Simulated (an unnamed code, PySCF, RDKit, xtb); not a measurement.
# Which structure has the formula AlSiH2TeF?

Only the formula AlSiH2TeF is given. Aim: find the structure of lowest free energy at 298.15 K, then its properties.

Plan: many cheap relaxations first (GFN2-xTB), then density-functional screening, relaxation at PBE0-D3(BJ)/def2-SVP, vibrations and a final energy. The numbers are computed, not measured.

3 further runs of the same task are left out: 3 set aside as unsound or not needed.

## (1) Possible bonding patterns

All bonding patterns within simple valence rules are listed by program: one Lewis structure each, at most two rings and one unusual centre or charged pair. O–O, O–halogen and N–halogen bonds and N–N–N chains are not drawn. That gives 49 candidates.

c014 [F][Al]1[SiH2][Te]1; c015 F/[SiH]=[TeH]/[Al] (triplet); c108 F[Te]1=[Si+][AlH2-]1; c115 F/[SiH]=[TeH]\[Al] (triplet); c127 F[Si-]([AlH+])[TeH]; c170 [F][AlH2-][Si+]=[Te]; c175 F[Te][SiH2][Al] (triplet); c182 F[Si@H]([Al])[TeH]; c196 F[Si]#[Te][AlH2]; c201 [F][Al]1[SiH]=[TeH]1; c210 F[Te][SiH-][AlH+]; c216 [F][Al+][SiH-][TeH]; c219 [F][Al]([SiH])[TeH] (triplet); c260 F[SiH2][Te][Al] (triplet); c275 F[Si][AlH][TeH] (triplet); c316 F[Te][AlH][SiH]; c326 F[SiH-][Al+][TeH]; c360 F[Te][AlH][SiH] (triplet); c379 F/[SiH]=[TeH]/[Al]; c391 F/[TeH]=[SiH]\[Al] (triplet); c422 F/[TeH]=[SiH]/[Al]; c428 F[Si]1=[Te+][AlH2-]1; c455 F[Si@H-]([AlH+])=[Te]; c469 F[Te]([Al])=[SiH2]; c486 F[Si@H]([Al])[TeH] (triplet); c531 F[Si@@H]1[AlH][Te]1; c537 F[Si]1=[TeH][AlH]1; c567 [F][Al]([SiH])[TeH]; c581 F[SiH2][Te][Al]; c586 F[Te]([AlH2])=[Si]; c587 F[Te][Al+][SiH2-]; c613 [F][AlH][TeH]=[Si] (triplet); c638 F[Si]([AlH2])=[Te]; c697 [F][AlH][SiH]=[Te]; c707 F[Te]#[Si][AlH2]; c714 F[Te][SiH2][Al]; c715 [F][Al@@H-]1[SiH]=[Te+]1; c717 F[Te]([AlH2])=[Si] (triplet); c719 [F][AlH][Si]#[TeH]; c757 F/[SiH]=[TeH]\[Al]; and 9 more.

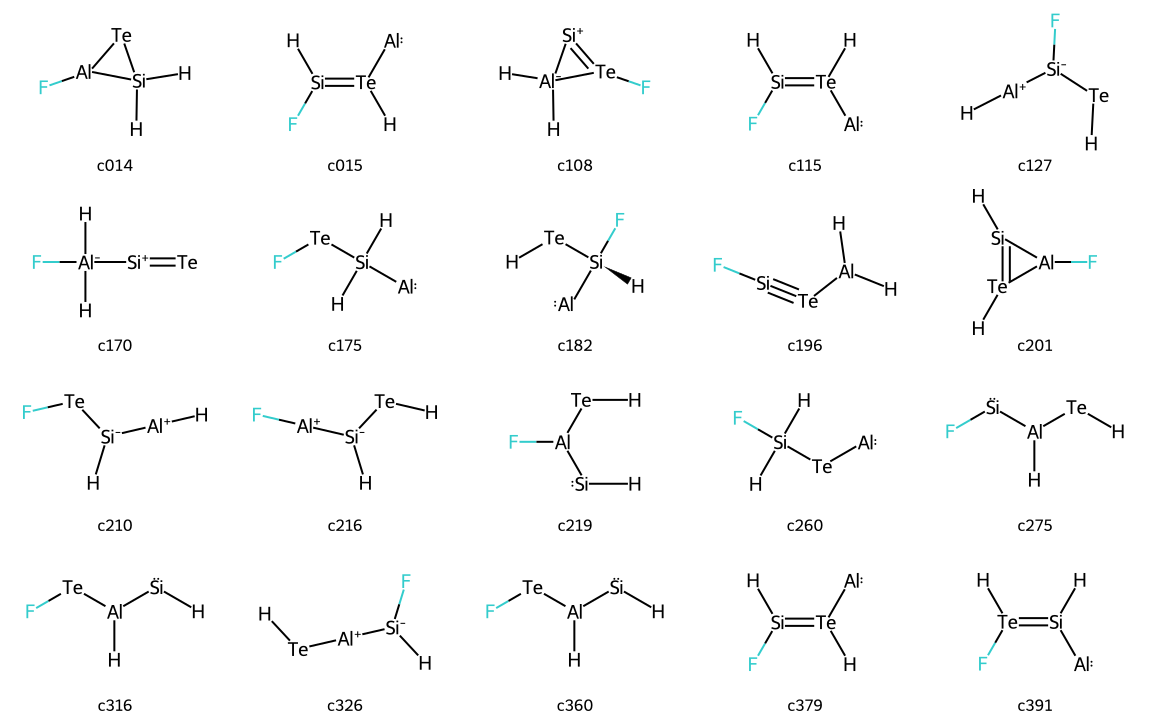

Structural formulas of the candidates (the first 20).

Candidates are built by distance geometry, with a force field where one applies, in up to four conformers (letters a to d). 6 starts with atoms placed at random are added, to find patterns that the rules miss.

## (2) First filter: tight binding

All 59 starts are relaxed the same way. One of them, c714a (enumerated, embedded by distance geometry and UFF), in full:

start.xyz

```xyz
6
c714a
Al    -0.962223    -1.554096     3.630717
F      0.721052     2.018950     3.882679
Si    -0.307374    -0.206631     1.830521
Te     1.704987     1.108378     2.433711
H     -1.441433     0.742382     1.433354
H      0.001821    -1.039422     0.624792
```

Command:

```bash
xtb start.xyz --gfn 2 --opt
```

What it wrote, cut to the lines that bear on the results:

```text
* xtb version 6.7.1
[...]
          :  # basis functions                  36          :
[...]
          :  # electrons                        22          :
[...]
          :  Hamiltonian                  GFN2-xTB          :
[...]
          :  net charge                          0          :
          :  unpaired electrons                  0          :
[...]
   *** convergence criteria satisfied after 22 iterations ***
[...]
   *** GEOMETRY OPTIMIZATION CONVERGED AFTER 52 ITERATIONS ***
[...]
   *** convergence criteria satisfied after 3 iterations ***
[...]
         ::                     SUMMARY                     ::
         :::::::::::::::::::::::::::::::::::::::::::::::::::::
         :: total energy             -11.719654915126 Eh    ::
         :: gradient norm              0.000413534260 Eh/a0 ::
         :: HOMO-LUMO gap              2.230621263101 eV    ::
         ::.................................................::
         :: SCC energy               -11.771770101681 Eh    ::
         :: -> isotropic ES            0.028653215888 Eh    ::
         :: -> anisotropic ES          0.000578858701 Eh    ::
         :: -> anisotropic XC         -0.004314076352 Eh    ::
         :: -> dispersion             -0.004390510180 Eh    ::
         :: repulsion energy           0.052115186555 Eh    ::
         :: add. restraining           0.000000000000 Eh    ::
         :: total charge              -0.000000000000 e     ::
         :::::::::::::::::::::::::::::::::::::::::::::::::::::
[...]
        11        2.0000           -0.3291487              -8.9566 (HOMO)
        12                         -0.2471749              -6.7260 (LUMO)
[...]
          | TOTAL ENERGY              -11.719654915126 Eh   |
          | GRADIENT NORM               0.000413534260 Eh/α |
          | HOMO-LUMO GAP               2.230621263101 eV   |
           -------------------------------------------------
[...]
```

## (3) What the search left

58 of the 59 relaxations converged; 10 ended on a minimum already found. 48 distinct structures remain, the lowest 22 here:

```
label             start           SMILES after     spin  energy (kcal/mol)           note
c707a             drawn  [F][AlH2]1[Si][Te]1 ‡  singlet                0.0  bonds changed
 c302            random  [F][AlH2]1[Si][Te]1 ‡  singlet                0.7               
c196a             drawn    [F][AlH2][Te][Si] ‡  singlet                2.0  bonds changed
c170a             drawn    [F][AlH2][Si][Te] ‡  singlet                3.7               
c422a  drawn and random  [F][AlH]1[SiH][Te]1 ‡  singlet                4.9  bonds changed
c715a             drawn  [F][AlH]1[SiH][Te]1 ‡  singlet                4.9               
c799a             drawn    [F][AlH][Te][SiH] ‡  singlet               15.7               
c697a             drawn     [F][AlH][SiH]=[Te]  singlet               18.6               
c469a  drawn and random    [F][Al]1[SiH2][Te]1  singlet               21.0  bonds changed
c428a             drawn  [F][Si]1[AlH2][Te]1 ‡  singlet               24.2               
c974a             drawn  [F][AlH]1[Si][TeH]1 ‡  singlet               27.2  bonds changed
c770a             drawn  [F][Al]([SiH2])[Te] ‡  singlet               28.9  bonds changed
c958a             drawn  [F][AlH]1[Si][TeH]1 ‡  singlet               30.4               
c719a             drawn    [F][AlH][Si][TeH] ‡  singlet               34.3               
c201a             drawn    [F][Al]([SiH])[TeH]  singlet               36.4  bonds changed
c567a             drawn    [F][Al]([SiH])[TeH]  singlet               36.5               
c866a             drawn  [F][Al]1[SiH][TeH]1 ‡  singlet               37.9  bonds changed
c531a             drawn    [F][SiH][AlH][Te] ‡  singlet               39.1  bonds changed
c216a             drawn  [F][Al]1[SiH][TeH]1 ‡  singlet               40.1  bonds changed
c717a             drawn  [F][AlH2]1[Si][Te]1 ‡  triplet               41.3  bonds changed
 c739            random    [F][Al][SiH][TeH] ‡  singlet               44.2               
c182a             drawn    [F][Al][SiH][TeH] ‡  singlet               44.6  bonds changed
```

‡ marks the bonded skeleton alone, with all bonds drawn single: no Lewis structure was assigned that passes a check against the bond lengths.

GFN2-xTB has no spin polarisation, so it can't rank spin states and is rough for open shells.

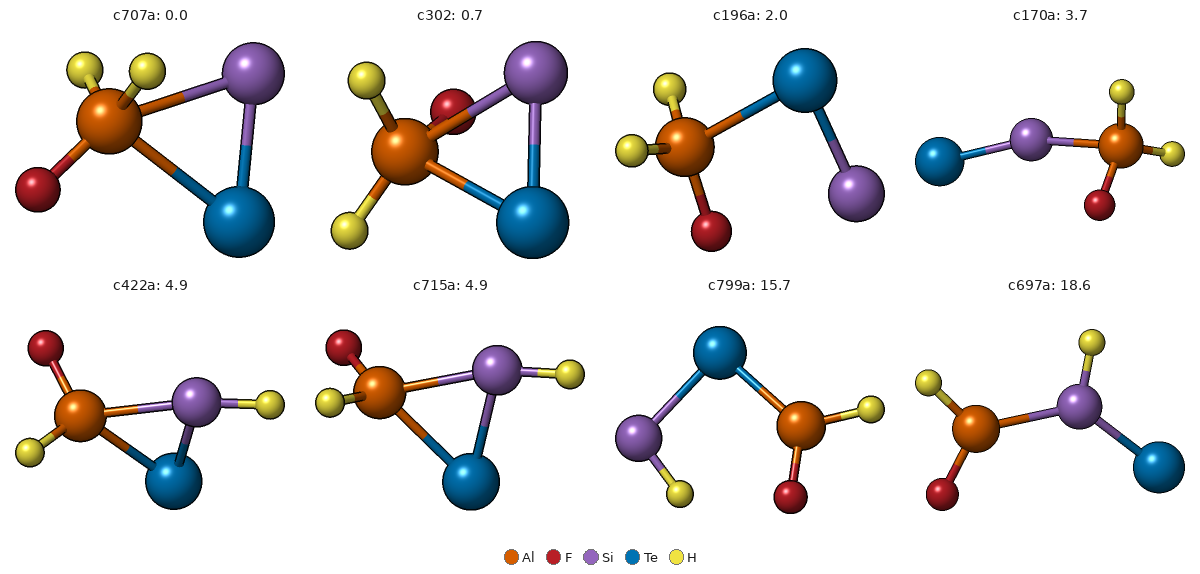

The 8 lowest minima that did not fall apart, with their GFN2-xTB energies in kcal/mol.

## (4) Screening with a density functional

A choice of the minima (the low ones first, few conformers of a pattern, up to a cap) and the lowest that fell apart get a single point at r2SCAN-D4/def2-SVP on the tight-binding geometry, and one at HF/STO-3G for comparison. The lowest singlets are also tried as triplets at the same geometry (label ending in t). The first, c707a:

input.yaml

```yaml
crystal:
  periodic: [false, false, false]
  atoms:
    - {symbol: Al, position_ang: [1.404552, -1.567380, 0.597620]}
    - {symbol: F, position_ang: [1.311526, -2.610748, -0.680470]}
    - {symbol: Si, position_ang: [0.706340, 0.500215, 2.025689]}
    - {symbol: Te, position_ang: [-0.630204, 0.236405, 0.059082]}
    - {symbol: H, position_ang: [2.706839, -0.683660, 0.594130]}
    - {symbol: H, position_ang: [0.985466, -2.214936, 1.969472]}
basis:
  gaussian:
    orbitals: def2-SVP
hamiltonian:
  xc: r2scan
  dispersion: d4
scf:
  lower_state_search: "off"
```

Command:

```bash
dft run input.yaml --threads 1 --pin off --max-ram 2610MiB --events-out events.jsonl --progress --plain --runs-dir runs
```

What it wrote, cut to the lines that bear on the results:

```text
Warning: RAYON_NUM_THREADS=1 ignored (pool sized by the plan → 1); use --threads N
Functional definition: r2SCAN
  name "r2SCAN"
[...]
973 factors; their error is unknown
[...]
mean field -24511.81777129 eV, -900.7926883882 hartree, gradient 2.8e-6 eV, S^2 0.000000; 0 other end points of the search recorded, 0 dependent functions left out
reference -24511.81778201 eV, -900.7926887821 hartree; 31, 31 occupied and 55, 55 virtual orbitals, 973 factors
Total energy: -24511.85966876 eV, -900.7942280916 hartree
Checks for a lower state left out: stability, starts, cluster_reference, orbital_swaps, neighbouring_geometries, increment
```

Run time: 4.5 s. Hardware: 1 thread of Intel Xeon at 2.50GHz (Skylake/Cascade Lake), shared host.

Relative energies in kcal/mol, each column from its lowest structure that stays in one piece:

| label | SMILES | spin | GFN2-xTB | HF/STO-3G | r2SCAN-D4/def2-SVP |
| --- | --- | --- | --- | --- | --- |
| c469a | [F][Al]1[SiH2][Te]1 | singlet | 21.0 | 6.4 | 0.0 |
| c422a | [F][AlH]1[SiH][Te]1 ‡ | singlet | 4.9 | 12.0 | 11.1 |
| c715a | [F][AlH]1[SiH][Te]1 ‡ | singlet | 4.9 | 12.1 | 11.2 |
| c799a | [F][AlH][Te][SiH] ‡ | singlet | 15.7 | 0.0 | 18.5 |
| c697a | [F][AlH][SiH]=[Te] | singlet | 18.6 | 18.1 | 19.8 |
| c302 | [F][AlH2]1[Si][Te]1 ‡ | singlet | 0.7 | 36.9 | 27.1 |
| c196a | [F][AlH2][Te][Si] ‡ | singlet | 2.0 | 30.0 | 28.3 |
| c428a | [F][Si]1[AlH2][Te]1 ‡ | singlet | 24.2 | 20.9 | 30.5 |
| c170a | [F][AlH2][Si][Te] ‡ | singlet | 3.7 | 40.7 | 32.4 |
| c707a | [F][AlH2]1[Si][Te]1 ‡ | singlet | 0.0 | 42.5 | 33.4 |
| c175a | [F][Al]1[SiH2][Te]1 | triplet | 53.2 | 45.1 | 39.7 |
| c974a | [F][AlH]1[Si][TeH]1 ‡ | singlet | 27.2 | 44.1 | 40.0 |
| c770a | [F][Al]([SiH2])[Te] ‡ | singlet | 28.9 | 52.4 | 42.8 |
| c613a | [F][AlH]1[Si][TeH]1 ‡ | triplet | 46.1 | 45.3 | 47.9 |
| c422at | [F][AlH]1[SiH][Te]1 ‡ | triplet | – | – | 52.3 |
| c717a | [F][AlH2]1[Si][Te]1 ‡ | triplet | 41.3 | 75.2 | 72.9 |
| c360a | [F][AlH]([SiH])[Te] ‡ | triplet | 50.2 | 50.6 | 73.2 |

‡ marks the bonded skeleton alone, with all bonds drawn single: no Lewis structure was assigned that passes a check against the bond lengths.

## (5) Refinement at PBE0-D3(BJ)/def2-SVP

5 candidates are relaxed at PBE0-D3(BJ)/def2-SVP (chosen among the lowest in one piece). The first, c469a:

input.yaml

```yaml
crystal:
  periodic: [false, false, false]
  atoms:
    - {symbol: Al, position_ang: [-0.204974, -0.424744, 0.779147]}
    - {symbol: F, position_ang: [-1.670961, -0.173971, 1.516933]}
    - {symbol: Si, position_ang: [1.797148, -1.687070, 1.169448]}
    - {symbol: Te, position_ang: [1.360499, 0.033137, -1.081452]}
    - {symbol: H, position_ang: [3.081248, -1.144439, 1.652770]}
    - {symbol: H, position_ang: [2.201551, -2.919893, 0.468583]}
basis:
  gaussian:
    orbitals: def2-SVP
hamiltonian:
  xc: {name: PBE0}
  dispersion: d3bj
scf:
  lower_state_search: "off"
relax:
  f_tol: 0.003
```

Command:

```bash
dft run input.yaml --threads 1 --pin off --max-ram 2610MiB --events-out events.jsonl --progress --plain --runs-dir runs
```

What it wrote, cut to the lines that bear on the results:

```text
Warning: RAYON_NUM_THREADS=1 ignored (pool sized by the plan → 1); use --threads N
[...]
Functional definition: PBE0
  name "PBE0"
[...]
964 factors; integrals over basis functions are off by at most 3.1e-4 eV
[...]
mean field -24504.19887979 eV, -900.5126992897 hartree, gradient 4.5e-6 eV, S^2 0.000000; 0 other end points of the search recorded, 0 dependent functions left out
[...]
Atom 2 at     1.891621    -1.590574     0.959323 Å, force    -0.000436    -0.000173     0.000505 eV/Å
Atom 3 at     1.328604     0.014881    -1.028850 Å, force     0.000239     0.000246    -0.000368 eV/Å
Atom 4 at     3.068881    -1.112714     1.744443 Å, force     0.000035     0.000142    -0.000192 eV/Å
Atom 5 at     2.130011    -2.989806     0.494506 Å, force    -0.000148     0.000234    -0.000071 eV/Å
Dipole moment:     0.098953    -0.136847     0.131261 e Å
Checks for a lower state left out: stability, starts, cluster_reference, orbital_swaps, neighbouring_geometries, increment
```

It took 53 s on 1 thread of Intel Xeon at 2.50GHz (Skylake/Cascade Lake), shared host.

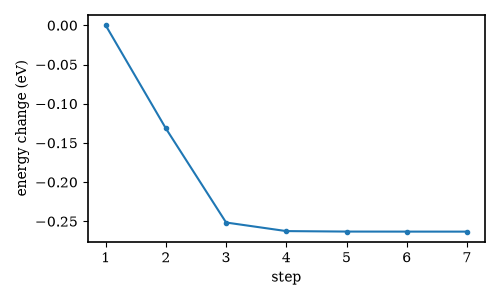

Energy along the run, all evaluated steps.

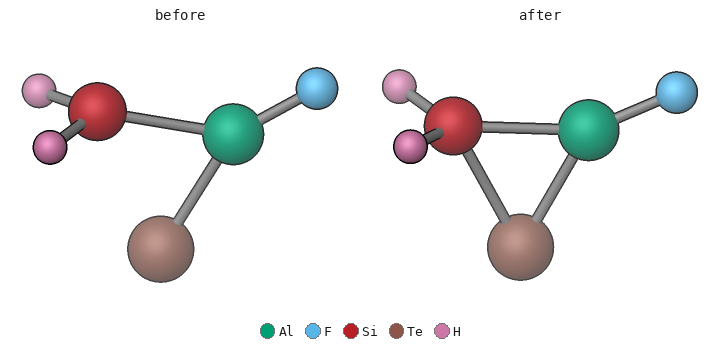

Before and after, at one scale.

After the run. Bond lengths: Al1–F2 1.658 Å, Al1–Si3 2.340 Å, Al1–Te4 2.474 Å, Si3–Te4 2.617 Å, Si3–H5 1.494 Å, Si3–H6 1.494 Å. Angles: F2–Al1–Si3 152.5°, F2–Al1–Te4 141.7°, Si3–Al1–Te4 65.8°, Al1–Si3–Te4 59.6°, Al1–Te4–Si3 54.6°, Al1–Si3–H5 124.5°, Al1–Si3–H6 124.5°, Te4–Si3–H5 111.9°, Te4–Si3–H6 111.9°, H5–Si3–H6 109.7°.

## (6) Ranking at PBE0-D3(BJ)/def2-SVP

```csv
label,spin,r2SCAN-D4/def2-SVP (kcal/mol),"PBE0-D3(BJ)/def2-SVP, relaxed (kcal/mol)",time,note
c469a,singlet,0.0,0.0,53 s,
c799a,singlet,18.5,7.8,3.3 min,H-bridged
c422a,singlet,11.1,13.6,81 s,
c715a,singlet,11.2,13.6,78 s,same minimum as c422a
c697a,singlet,19.8,22.9,71 s,
```

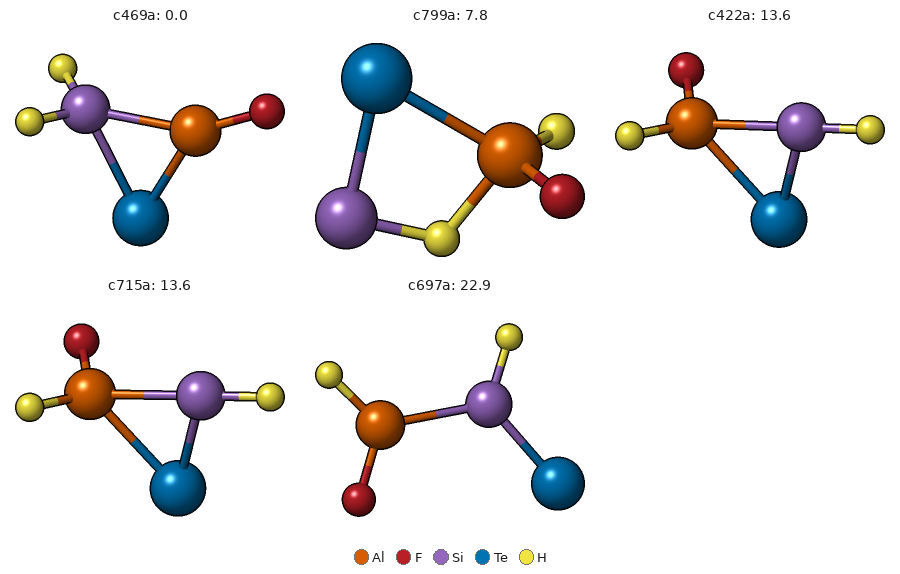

The relaxed structures, with energies at PBE0-D3(BJ)/def2-SVP in kcal/mol.

## (7) Are they minima? Harmonic frequencies

The lowest few in one piece go on as finalists (c697a drops out). Harmonic vibrations at PBE0-D3(BJ)/def2-SVP test each finalist and give the zero-point energy and the thermal terms. The first, c469a:

input.yaml

```yaml
crystal:
  periodic: [false, false, false]
  atoms:
    - {symbol: Al, position_ang: [-0.174978, -0.496250, 0.868512]}
    - {symbol: F, position_ang: [-1.679628, -0.142516, 1.467496]}
    - {symbol: Si, position_ang: [1.891621, -1.590574, 0.959323]}
    - {symbol: Te, position_ang: [1.328604, 0.014881, -1.028850]}
    - {symbol: H, position_ang: [3.068881, -1.112714, 1.744443]}
    - {symbol: H, position_ang: [2.130011, -2.989806, 0.494506]}
basis:
  gaussian:
    orbitals: def2-SVP
phonons: {}
scf:
  lower_state_search: off
hamiltonian:
  xc: {name: PBE0}
  dispersion: d3bj
```

Command:

```bash
dft run input.yaml --threads 1 --pin off --max-ram 2610MiB --events-out events.jsonl --progress --plain --runs-dir runs
```

What it wrote, cut to the lines that bear on the results:

```text
Warning: RAYON_NUM_THREADS=1 ignored (pool sized by the plan → 1); use --threads N
[... 2 set-up lines as earlier in the session ...]
[...]
962 factors; integrals over basis functions are off by at most 3.7e-4 eV
[...]
mean field -24504.46323840 eV, -900.5224142894 hartree, gradient 2.5e-6 eV, S^2 0.000000; 0 other end points of the search recorded, 0 dependent functions left out
[...]
Atom 4 at     3.068881    -1.112714     1.744443 Å, force     0.000024     0.000118    -0.000199 eV/Å
Atom 5 at     2.130011    -2.989806     0.494506 Å, force    -0.000142     0.000270    -0.000044 eV/Å
Dipole moment:     0.098952    -0.136846     0.131259 e Å
Vibrations: 147.49 151.58 246.74 324.02 413.90 426.04 531.88 619.97 908.13 928.85 2220.13 2236.17 cm⁻¹, zero-point energy 0.567532 eV
Checks for a lower state left out: stability, starts, cluster_reference, orbital_swaps, neighbouring_geometries, increment
```

It took 3.6 min on 1 thread of Intel Xeon at 2.50GHz (Skylake/Cascade Lake), shared host.

## (8) Zero-point energy and free-energy terms

At 298.15 K and 1 atm, ideal gas, rigid rotor and harmonic oscillator:

| label | SMILES | spin | point group | lowest mode (cm⁻¹) | zero-point (kcal/mol) | G − E (kcal/mol) |
| --- | --- | --- | --- | --- | --- | --- |
| c469a | [F][Al]1[SiH2][Te]1 | singlet | Cs | 147 | 13.1 | -6.9 |
| c799a | [F][AlH]1[H][Si][Te]1 ‡ | singlet | C1 | 110 | 12.1 | -8.4 |
| c422a | [F][AlH]1[SiH][Te]1 ‡ | singlet | C1 | 119 | 11.8 | -8.9 |

Chiral structures get −RT ln 2 for their mirror image.

‡ marks the bonded skeleton alone, with all bonds drawn single: no Lewis structure was assigned that passes a check against the bond lengths.

## (9) Energies at the top level

Each finalist gets a single point at CCSD(T)/def2-SVP + MP2/def2-TZVPP - MP2/def2-SVP.

c469a, CCSD(T)/def2-SVP:

input.yaml

```yaml
crystal:
  periodic: [false, false, false]
  atoms:
    - symbol: Al
      position_ang: [-0.174978, -0.496250, 0.868512]
    - symbol: F
      position_ang: [-1.679628, -0.142516, 1.467496]
    - symbol: Si
      position_ang: [1.891621, -1.590574, 0.959323]
    - symbol: Te
      position_ang: [1.328604, 0.014881, -1.028850]
    - symbol: H
      position_ang: [3.068881, -1.112714, 1.744443]
    - symbol: H
      position_ang: [2.130011, -2.989806, 0.494506]
basis:
  gaussian:
    orbitals: def2-SVP
correlation:
  method: ccsd_t
  frozen_orbitals: {H: 0, F: 1, Si: 5, Te: 4, Al: 5}
```

Command:

```bash
dft run input.yaml --threads 1 --pin off --max-ram 2610MiB --events-out events.jsonl --progress --plain --runs-dir runs
```

What it wrote, cut to the lines that bear on the results:

```text
Warning: RAYON_NUM_THREADS=1 ignored (pool sized by the plan → 1); use --threads N
Functional definition: HF
  name "HF"
[...]
887 factors; integrals over basis functions are off by at most 9.6e-4 eV
[...]
mean field -24443.97429807 eV, -898.2994867331 hartree, gradient 1.1e-6 eV, S^2 0.000000; 0 other end points of the search recorded, 0 dependent functions left out
15 core orbitals not correlated: weight in the atoms' cores, before any rotation towards them, 1.000 or more for the frozen orbitals, at most 0.000 for the correlated occupied ones
reference -24443.97429807 eV, -898.2994867331 hartree; 16, 16 occupied and 55, 55 virtual orbitals, 887 factors
second order -12.35906204 eV of doubles, -0.00000000 eV of singles
cycle   1  -12.72984751 eV  change   -3.7e-1 eV  update   1.1e-1
[...]
cycle  10  -13.17429345 eV  change   -5.0e-6 eV  update   1.6e-5
perturbative correction -0.38516297 eV, -0.0141544780 hartree
Total energy: -24457.53375448 eV, -898.7977875655 hartree
```

It took 16 s on 1 thread of Intel Xeon at 2.50GHz (Skylake/Cascade Lake), shared host.

## (10) c469a at MP2/def2-TZVPP

input.yaml

```yaml
crystal:
  periodic: [false, false, false]
  atoms:
    - {symbol: Al, position_ang: [-0.174978, -0.496250, 0.868512]}
    - {symbol: F, position_ang: [-1.679628, -0.142516, 1.467496]}
    - {symbol: Si, position_ang: [1.891621, -1.590574, 0.959323]}
    - {symbol: Te, position_ang: [1.328604, 0.014881, -1.028850]}
    - {symbol: H, position_ang: [3.068881, -1.112714, 1.744443]}
    - {symbol: H, position_ang: [2.130011, -2.989806, 0.494506]}
basis:
  gaussian:
    orbitals: def2-TZVPP
total_charge: 0
correlation:
  method: mp2
  frozen_orbitals: {H: 0, F: 1, Si: 5, Te: 4, Al: 5}
```

Command:

```bash
dft run input.yaml --threads 1 --pin off --max-ram 2610MiB --events-out events.jsonl --progress --plain --runs-dir runs
```

What it wrote, cut to the lines that bear on the results:

```text
Warning: RAYON_NUM_THREADS=1 ignored (pool sized by the plan → 1); use --threads N
[... 2 set-up lines as earlier in the session ...]
[...]
1336 factors; integrals over basis functions are off by at most 8.1e-4 eV
[...]
mean field -24452.87805763 eV, -898.6266938617 hartree, gradient 1.9e-6 eV, S^2 0.000000; 0 other end points of the search recorded, 0 dependent functions left out
15 core orbitals not correlated: weight in the atoms' cores, before any rotation towards them, 1.000 or more for the frozen orbitals, at most 0.000 for the correlated occupied ones
reference -24452.87805763 eV, -898.6266938617 hartree; 16, 16 occupied and 162, 162 virtual orbitals, 1336 factors
second order -24.52221974 eV of doubles, -0.00000000 eV of singles
Total energy: -24477.40027737 eV, -899.5278688156 hartree
```

It took 18 s on 1 thread of Intel Xeon at 2.50GHz (Skylake/Cascade Lake), shared host.

[end of part 1 of 2]
